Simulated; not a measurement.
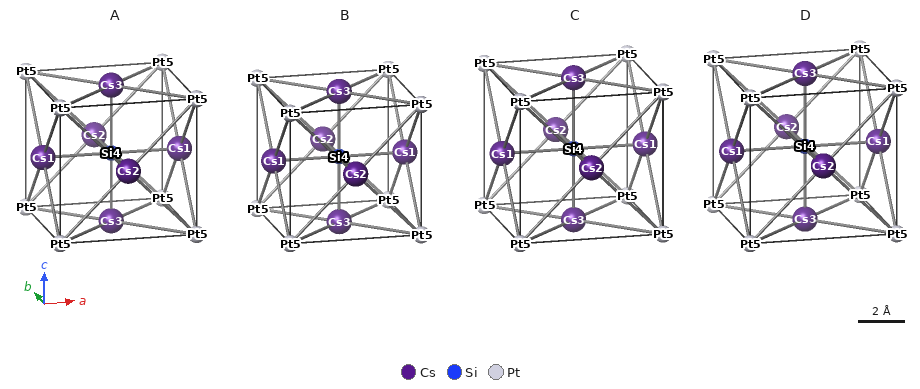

4 geometries from one relaxation of crystalline Cs3SiPt (a generated structure, set up in Pm-3m) (coarse preliminary run), in shuffled order. A ball-and-stick model of the cell of the calculation, seen slightly off an axis.

Theory: DFT PBE, scalar-relativistic, plane waves, PAW. (plane-wave cutoff 420 eV; k-point mesh 4 × 4 × 4; occupations gaussian; smearing width 0.1 eV; no spin polarisation; cell and atoms relaxed; force threshold 0.04 eV/Å; at most 70 steps)

Put them in the order of the run, from the start to the converged end.

B, A, C, D. They are steps 0, 1, 2, 4, at +0.990 eV per cell of the calculation, +0.423 eV per cell of the calculation, +82.1 meV per cell of the calculation relative to the last. After 3 accepted moves (4 points after the start) the energy has fallen by 0.990 eV per cell of the calculation. All forces vanish by symmetry, so only the cell relaxes. The pressure goes from 4.56 to 0.27 GPa. The SCF was repeated once at an unchanged geometry on a basis and grid sized afresh for the cell, which shifted the energy by 23.0 meV per cell of the calculation at most. The atoms keep their places relative to the cell (all moves are under 0.005 Å). The drawn cell changes as follows: a = b = c 5.910 → 6.603 Å (+11.7 %); the volume changes by +39.5 %. Near-neighbour distances that change, for instance: Cs1–Pt5 4.179 → 4.669 Å, Cs1–Si4 2.955 → 3.302 Å. The space group stays Pm-3m (No. 221).

Run time: the PBE cell relaxation behind this (5 atoms in its input) took 25 s of wall time on one thread of Arm Neoverse V2, with a peak memory of 0.51 GiB. The command was `dft run input.yaml --threads 1 --pin off --max-ram 2560MiB --backend cpu --events-out ev --progress --plain --runs-dir out`. The host was shared, so the time is rough. The program was a development build.
